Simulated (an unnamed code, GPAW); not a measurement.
# The basis that the transmission of a Ge chain with a Pd atom on top of one atom needs

Wanted: the zero-bias transmission of a Ge chain with a Pd atom on top of one atom on a ladder of levels, with run times.

Program: GPAW 26.7.0 and the unnamed code. Level of theory: unnamed-code plane waves; Landauer transmission by layers, zero bias, in the first sound run; inputs show where later runs differ. Results are calculated unless marked as measured.

## 1. The structure

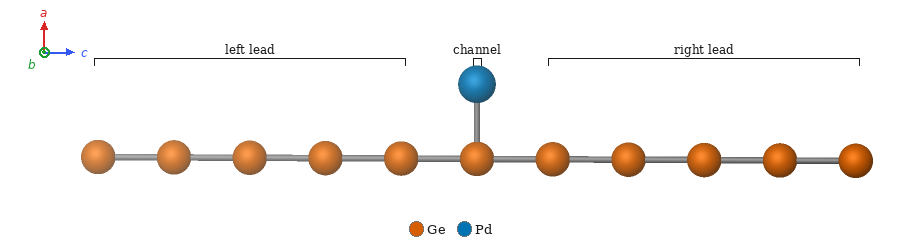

The starting structure, seen from the side, with the c axis across the page (germanium orange, palladium blue).

The cell holds 12 atoms: 11 Ge and 1 Pd. Its edges and angles: a = 9.000 Å, b = 9.000 Å, c = 25.850 Å, α = 90.0°, β = 90.0°, γ = 90.0°. Regions: left lead, 5 atoms (5 Ge); channel, 2 atoms (1 Ge and 1 Pd); right lead, 5 atoms (5 Ge). Vacuum lies along a and b. The structure is stacked along c, and the current runs across the ab planes.

## 2. Plane-wave reference (LDA)

Plane waves give the reference curve, free of the bias of atom-centred orbitals.

input.yaml reads:

```yaml
crystal:
  lattice:
    - [9.0, 0.0, 0.0]
    - [0.0, 9.0, 0.0]
    - [0.0, 0.0, 25.85]
  atoms:
    - { symbol: Ge, position: [0.5, 0.5, 0.0454545455] }
    - { symbol: Ge, position: [0.5, 0.5, 0.1363636364] }
    - { symbol: Ge, position: [0.5, 0.5, 0.2272727273] }
    - { symbol: Ge, position: [0.5, 0.5, 0.3181818182] }
    - { symbol: Ge, position: [0.5, 0.5, 0.4090909091] }
    - { symbol: Ge, position: [0.5, 0.5, 0.5] }
    - { symbol: Pd, position: [0.756433333, 0.5, 0.5] }
    - { symbol: Ge, position: [0.5, 0.5, 0.5909090909] }
    - { symbol: Ge, position: [0.5, 0.5, 0.6818181818] }
    - { symbol: Ge, position: [0.5, 0.5, 0.7727272727] }
    - { symbol: Ge, position: [0.5, 0.5, 0.8636363636] }
    - { symbol: Ge, position: [0.5, 0.5, 0.9545454545] }
kpoints:
  mp_grid: { grid: [1, 1, 3] }
hamiltonian:
  xc: lda
scf:
  occupations: { method: fermi_dirac, width: 0.1 }
output:
  transmission:
    leads: [[0, 1]]
    e_range: [-2, 2]
    de: 0.05
    kmesh: [1, 1]
    reduced_basis: true
  write_potential: true
  write_density: true
  volumetric_format: npy
```

Run with:

```
> dft run input.yaml --threads 2 --pin off --max-ram 4096MiB --backend cpu --events-out ev --progress --plain --runs-dir out
```

Numbers of over 12 decimals in the logs are rounded to 6 here.

Output:

```text
Engine: dft, aarch64-unknown-linux-gnu
Pseudopotentials: kind: paw
Pseudopotential: Ge, paw, valence charge 14, recommended cutoff 420 eV (normal), Ge.paw
Pseudopotential: Pd, paw, valence charge 18, recommended cutoff 420 eV (normal), Pd.paw
Functional definition: SPW92
  exchange = slater_x
  correlation = pw_c
Crystal: 12 atoms, lattice volume = 2093.850 Å³
Basis set: ecut = 420 eV, 40939 PW (Γ)
Bands: 104, of which v1, the nominal top of the filled ones, is band 86 counted from 1 (85 counted from 0)
Symmetry: 4 space group operations
Space group: Pmm2 (ITA 25), of the structure as read, at distance tolerance 1.3e-4 Å
k-points: 2 of 3
Non-local potential: Ge, projectors of the file, l = 0: 2, l = 1: 2, l = 2: 3, l = 3: 1
Non-local potential: Pd, projectors of the file, l = 0: 2, l = 1: 2, l = 2: 2, l = 3: 1
PAW form: soft (Blöchl's): semilocal exchange-correlation on the pseudo side does not see the compensation charge
PAW frozen core: Ge, regenerated for the run's functional, and the local potential with it (the file was generated under x = pbe(κ = 0.804, μ = 0.219515), c = pbe(β = 0.066725))
PAW frozen core: Pd, regenerated for the run's functional, and the local potential with it (the file was generated under x = pbe(κ = 0.804, μ = 0.219515), c = pbe(β = 0.066725))
PAW one-centre angular grid: Ge, 590 points (default); XC on 64 Gauss nodes
PAW one-centre angular grid: Pd, 590 points (default); XC on 64 Gauss nodes
Initial density: superposition of atomic densities (neutral atoms: chi_scale 0, normalization atom), corrected by the library's trained network
Initial wavefunctions: pseudopotential atomic-orbital guess
Functional: x = slater, c = lda
SCF iter   1: F=—  HF=-53195.864298 eV  |F-HF|=—  |Δ(HF+E_count)|=         —  Δρ=5.63e-3  dr2=2.50e0  ethr=1.77e-3  ⟨swp⟩=6.0  Hψ=738  notcnv=0
preconditioner: auto → LDOS  [metal: Δε(μ)=0.123 eV  Ē_g=6.054 eV  σ=0.100 eV  W_gap=0.30  n_scr=210 (ndim 8)  ℏωp=6.0 eV  f_vac=0.741  D(μ)=11.82/eV (n_scr^D=40)  β→1.0]
SCF iter   2: F=—  HF=-53195.731353 eV  |F-HF|=—  |Δ(HF+E_count)|=   1.33e-1  Δρ=1.57e-3  dr2=1.44e-1  ethr=1.46e-3  ⟨swp⟩=2.5  Hψ=259  notcnv=0  defer=3
SCF iter   3: F=—  HF=-53195.734091 eV  |F-HF|=—  |Δ(HF+E_count)|=   2.74e-3  Δρ=1.06e-3  dr2=3.08e-2  ethr=8.36e-5  ⟨swp⟩=2.0  Hψ=408  notcnv=0  defer=3
SCF iter   4: F=—  HF=-53195.723772 eV  |F-HF|=—  |Δ(HF+E_count)|=   1.03e-2  Δρ=2.42e-4  dr2=2.43e-3  ethr=1.79e-5  ⟨swp⟩=2.0  Hψ=376  notcnv=0  defer=3
SCF iter   5: F=—  HF=-53195.723916 eV  |F-HF|=—  |Δ(HF+E_count)|=   1.44e-4  Δρ=6.71e-5  dr2=1.89e-4  ethr=1.42e-6  ⟨swp⟩=2.0  Hψ=376  notcnv=0  defer=3
SCF iter   6: F=—  HF=-53195.724028 eV  |F-HF|=—  |Δ(HF+E_count)|=   1.12e-4  Δρ=1.44e-5  dr2=6.61e-6  ethr=1.10e-7  ⟨swp⟩=2.0  Hψ=236  notcnv=0  defer=3
SCF iter   7: F=—  HF=-53195.724170 eV  |F-HF|=—  |Δ(HF+E_count)|=   1.42e-4  Δρ=4.70e-6  dr2=7.49e-7  ethr=3.84e-9  ⟨swp⟩=2.0  Hψ=381  notcnv=0  defer=3
SCF iter   8: F=—  HF=-53195.724170 eV  |F-HF|=—  |Δ(HF+E_count)|=   2.44e-7  Δρ=1.84e-6  dr2=1.16e-7  ethr=5.81e-11  ⟨swp⟩=10.5  Hψ=725  notcnv=0
SCF iter   9: F=-53195.724170 eV  HF=-53195.724170 eV  |F-HF|=1.96e-9  |Δ(HF+E_count)|=   1.68e-8  Δρ=4.40e-7  dr2=7.33e-9  ethr=5.81e-11  ⟨swp⟩=4.0  Hψ=448  notcnv=0
SCF 1 converged in 9 iterations: F = -53195.724170 eV  dr2 = 7.33e-9
  greatest PAW one-centre occupation: 0.998 electrons in one spin orbital (limit 2), on the Ge atom at site 5 (counted from 0), in its partial waves of l = 2
transmission: 32 of 192 steps passed
transmission: 64 of 192 steps passed
[...]
transmission: 192 of 192 steps passed
WARN: The output density's exchange-correlation potential varies sharply where the density is thin. Do not read a vacuum level from v_tot or v_xc, or from such a field of the output density. On a cell that repeats whose density bears no net charge and no dipole along the vacuum's axis use v_es (v_loc + v_h of the components); under efield.dipole_correction with no amplitude use v_es + v_field, which holds any externa [...]
SCF converged after 9 iterations
Free energy (F): -53195.724170 eV
Harris-Foulkes:  -53195.724170 eV  (|F-HF|=1.96e-9)
Internal energy: -53195.373238 eV  (E = F + TS)
E sigma→0 (E₀):  -53195.548704 eV
Entropy (-TS):   -0.350933 eV (-29.244 meV/atom)
Fermi energy:    -3.345824 eV
--- Per-component energies (eV) ---
  E_band       = -3937.919941
  E_kinetic    = 1722.123154
  E_local      = -60181.769473  (includes V_loc(G=0)·N_el)
  E_nonlocal   = 4831.121557
  E_hartree    = 27172.066700
  E_xc         = -971.365674
  E_vxc        = -895.643747  (∫ρ·V_xc dr)
  E_paw        = -24944.190621  (= ΣΔE_a)
  E_vpaw       = -3757.875589  (= ΣTr[D̂ρ^β])
  E_aug_tail   = 0.003266  (compensation charges beyond the density's cutoff)
  E_ewald      = -845.034467
  E_core_change = 21.672322  (= ΣΔE_core)
  E_smearing   = -0.350933  (= −TS)
  E_closure    = -0.000000  (closes the sum)
  Σ components = -53195.724170   (vs F -53195.724170, Δ=0.00e0)
--- Band table (eV) ---
  k-point 0: bands = [... 82 lower, -4.0767, -3.6582, -3.5589, -3.5446, -3.4547, -2.5711, -2.4754, -2.4338, ... 14 higher]
  k-point 1: bands = [... 82 lower, -3.9858, -3.8718, -3.7506, -3.2934, -3.2220, -3.1876, -2.9202, -2.8191, ... 14 higher]
--- Transmission ---
  basis      : 717 plane waves across, 32 finite elements along
  points     : 1, standing for a mesh of 1 x 1
  energies   : 81 from -2.000000 to 2.000000 eV about the Fermi level, 0.050000 eV apart; the leads are filled to 0.000000 eV, and channels, transmission and decay are at 0.000000 eV
  crystal 0  : Ge1, at the sites [0, 1], period 2.3500 Å, over 23.50 Å; its Hamiltonian steps by up to 2.9 meV
    offset         : up to 0.0000 Å between an atom of the period and one for which it stands
    channels       : 3.000000e0 a spin
    conductance    : none, the energies end too early or step too widely for 300 K: set another output.transmission.e_range or a lower de, or, where they end at an eighth of basis.ecutwfc, a higher one
  junction   : crystal 0 to crystal 0, 0.70 to 24.20 Å
    transmission   : 2.838111e0 a spin
    error estimate : 2.485419e-5 a spin from the reduction of the transverse basis, at the most 2.193928e-4 at -1.100000 eV
    conductance    : none, the energies end too early or step too widely for 300 K: set another output.transmission.e_range or a lower de, or, where they end at an eighth of basis.ecutwfc, a higher one
```

Elapsed: 3.2 min, on 2 threads of Arm Neoverse V2, shared host; peak memory 2.1 GiB.

In the SCF lines HF is the Harris–Foulkes energy and dr2 the Hartree energy of the density residual, in eV; the loop may stop once dr2 is under the threshold and the program's other checks hold. Hψ counts applications of the Hamiltonian.

This step gave:

| Item | Value |
| --- | --- |
| free energy | -53195.7242 eV |
| smearing term TS | 0.3509 eV |
| symmetry operations | 4 |
| lead level | 0 eV from the Fermi level |
| transmission at the Fermi level (one spin) | 2.838 |
| open channels of the lead at the Fermi level (one spin) | 3 |
| step of the potential along the lead | 2.9 meV |
| offset of the lead | 0 Å |

One spin. The transmission, zone mean by energy, zero at the Fermi level:

| energy (eV) | transmission, zone mean |
| --- | --- |
| -2.0000 | 0.573 |
| -1.7500 | 0.537 |
| -1.5000 | 0.0224 |
| -1.2500 | 0.770 |
| -1.1000 | 1.98 |
| -1.0000 | 1.33 |
| -0.7500 | 2.30 |
| -0.5000 | 2.53 |
| -0.2500 | 2.74 |
| 0.0000 | 2.84 |
| 0.2500 | 2.88 |
| 0.5000 | 2.91 |
| 0.7500 | 2.92 |
| 0.9500 | 2.92 |
| 1.0000 | 2.92 |
| 1.2500 | 2.91 |
| 1.5000 | 2.86 |
| 1.7500 | 2.66 |
| 2.0000 | 2.01 |

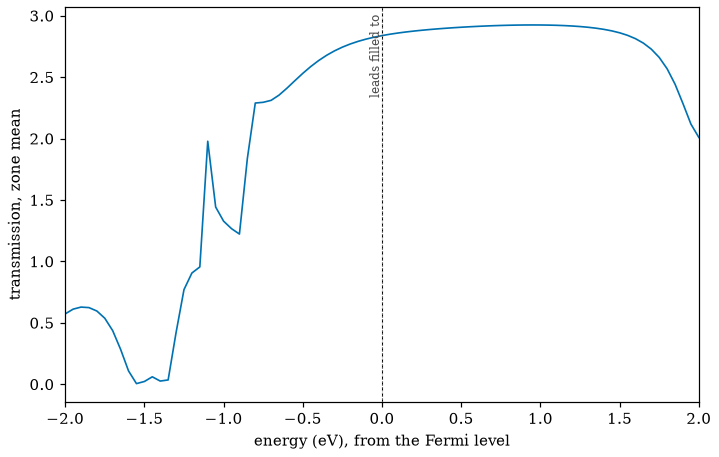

Transmission, zone mean, plotted against energy.

One spin. The open channels, zone mean by energy, zero at the Fermi level:

| energy (eV) | open channels, zone mean |
| --- | --- |
| -2.0000 | 1 |
| -1.7500 | 1 |
| -1.5000 | 1 |
| -1.2500 | 1 |
| -1.0000 | 3 |
| -0.7500 | 3 |
| -0.5000 | 3 |
| -0.2500 | 3 |
| 0.0000 | 3 |
| 0.2500 | 3 |
| 0.5000 | 3 |
| 0.7500 | 3 |
| 1.0000 | 3 |
| 1.2500 | 3 |
| 1.5000 | 3 |
| 1.7500 | 3 |
| 2.0000 | 3 |

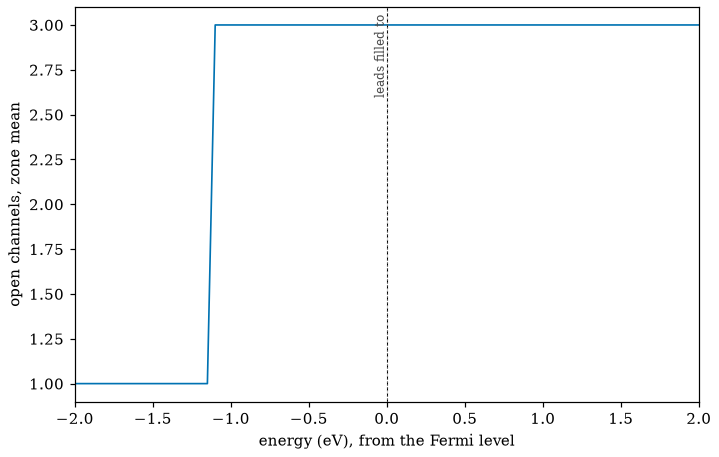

Open channels, zone mean, plotted against energy.

Crystal 0, spin -, k parallel (0, 0); distinct values, listed up to 1.5 1/Å. Im kz of the slowest decaying states against energy, zero at the Fermi level:

| energy (eV) | decay 1 (Å⁻¹) | decay 2 (Å⁻¹) | decay 3 (Å⁻¹) | decay 4 (Å⁻¹) |
| --- | --- | --- | --- | --- |
| -2.000 | 0.464 | 0.464 | 1.25 | 1.38 |
| -1.500 | 0.302 | 0.303 | 1.19 | 1.33 |
| -1.000 | 1.14 | 1.28 | 1.35 | 1.36 |
| -0.500 | 1.08 | 1.22 | 1.30 | 1.32 |
| 0.000 | 1.01 | 1.17 | 1.25 | 1.27 |
| 0.500 | 0.944 | 1.11 | 1.20 | 1.22 |
| 1.000 | 0.870 | 1.05 | 1.14 | 1.16 |
| 1.500 | 0.790 | 0.985 | 1.08 | 1.11 |
| 2.000 | 0.700 | 0.915 | 1.01 | 1.05 |

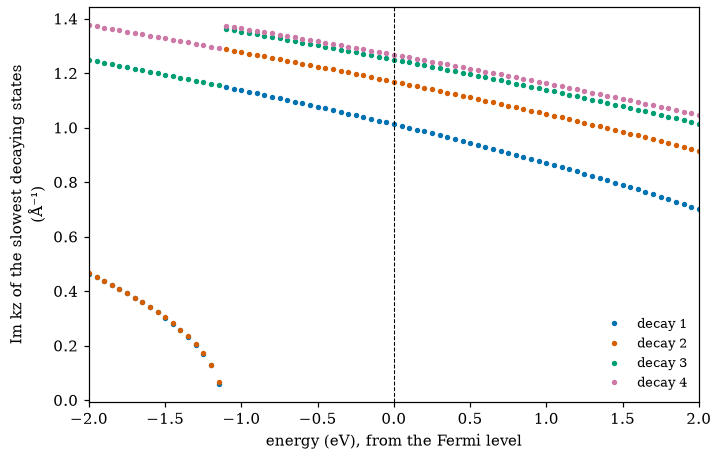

Im kz of the slowest decaying states against energy.

Crystal 0, spin -, k parallel (0, 0). Re kz of states that move upwards against energy, zero at the Fermi level:

| energy (eV) | channel 1 (Å⁻¹) | channel 2 (Å⁻¹) | channel 3 (Å⁻¹) |
| --- | --- | --- | --- |
| -2.000 | -1.23 | - | - |
| -1.500 | -1.18 | - | - |
| -1.000 | -1.14 | 0.182 | 0.185 |
| -0.500 | -1.10 | 0.400 | 0.401 |
| 0.000 | -1.06 | 0.537 | 0.538 |
| 0.500 | -1.02 | 0.647 | 0.648 |
| 1.000 | -0.980 | 0.743 | 0.743 |
| 1.500 | -0.942 | 0.829 | 0.830 |
| 2.000 | -0.904 | 0.909 | 0.910 |

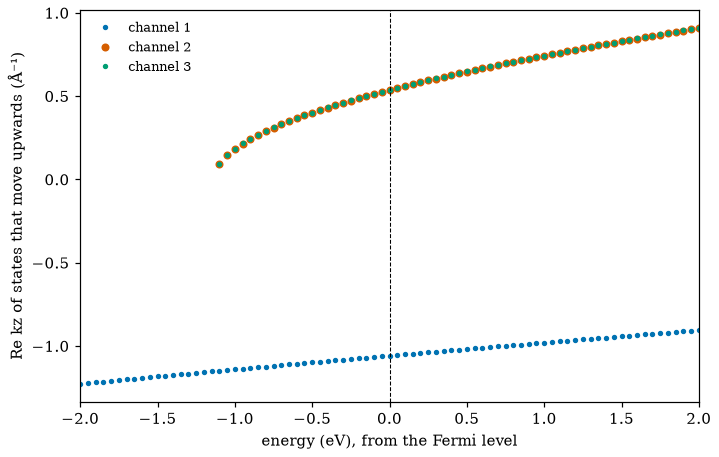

Re kz of states that move upwards against energy.

The electrostatic potential energy of an electron (with the applied field's), less the Fermi level, planar mean oscillates, so the rows of the table below give means over windows of 2.3 Å about each position, cut where the curve ends. Its maxima inside the range that stand out by 2 % of the span (Å: eV): 2.3: 4.71, 4.7: 4.70, 7.0: 4.69, 9.3: 4.64, 11.6: 4.39, 14.2: 4.39, 16.5: 4.64, 18.8: 4.69, 21.1: 4.70, 23.6: 4.71. Its minima: 1.1: 3.48, 3.6: 3.48, 5.9: 3.46, 8.2: 3.44, 10.6: 3.34, 12.9: 1.40, 15.2: 3.34, 17.7: 3.44, 20.0: 3.46, 22.3: 3.48, 24.7: 3.48.

The electrostatic potential energy of an electron (with the applied field's), less the Fermi level, planar mean by z; means over each step:

| z (Å) | electrostatic potential energy of an electron (with the applied field's), less the Fermi level, planar mean (eV) |
| --- | --- |
| 1.15 | 4.08 |
| 3.45 | 4.08 |
| 5.75 | 4.06 |
| 8.05 | 4.04 |
| 10.35 | 3.95 |
| 12.65 | 2.88 |
| 14.95 | 3.88 |
| 17.25 | 4.04 |
| 19.55 | 4.07 |
| 21.85 | 4.08 |
| 24.15 | 4.09 |

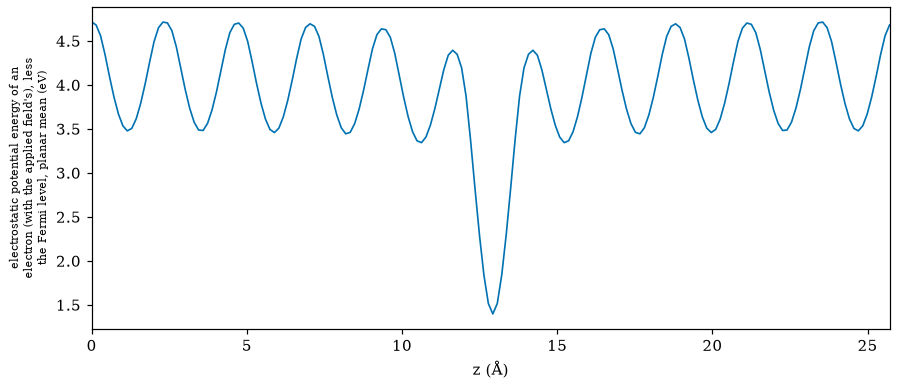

Electrostatic potential energy of an electron (with the applied field's), less the Fermi level, planar mean, plotted against z.

The valence density, planar mean oscillates, so the rows of the table below give means over windows of 2.3 Å about each position, cut where the curve ends. Its maxima inside the range that stand out by 2 % of the span (Å: e/Å³): 1.1: 0.230, 3.6: 0.222, 5.9: 0.231, 8.2: 0.228, 10.6: 0.226, 12.9: 0.440, 15.2: 0.226, 17.7: 0.228, 20.0: 0.231, 22.3: 0.222, 24.7: 0.230. Its minima: 2.3: 0.0187, 4.7: 0.0186, 7.0: 0.0186, 9.3: 0.0188, 11.5: 0.0245, 14.4: 0.0245, 16.5: 0.0188, 18.8: 0.0186, 21.1: 0.0186, 23.6: 0.0187.

Table of valence density, planar mean by z; means over each step:

| z (Å) | valence density, planar mean (e/Å³) |
| --- | --- |
| 1.15 | 0.0747 |
| 3.45 | 0.0748 |
| 5.75 | 0.0747 |
| 8.05 | 0.0748 |
| 10.35 | 0.0753 |
| 12.65 | 0.167 |
| 14.95 | 0.0777 |
| 17.25 | 0.0747 |
| 19.55 | 0.0746 |
| 21.85 | 0.0745 |
| 24.15 | 0.0745 |

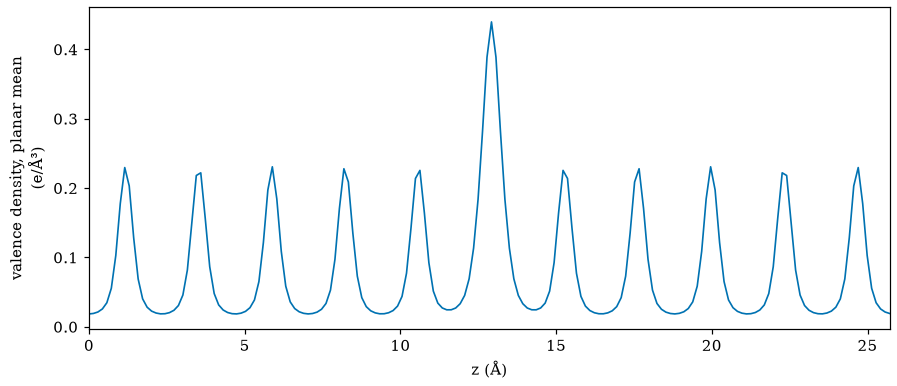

Valence density, planar mean against z.

T at the Fermi level is 2.84 of 3 open channels a spin.

(Continued in part 2 of 3.)

[Logs are printed without paths, hosts, clocks, repeated set-up lines and the standing remarks that a program may print on its own settings, such as how far it seeks lower states.]

[Hosts, paths, dates, database ids (printed as entryN), source tags and the programs' standing remarks are cut or masked in the printed files.]
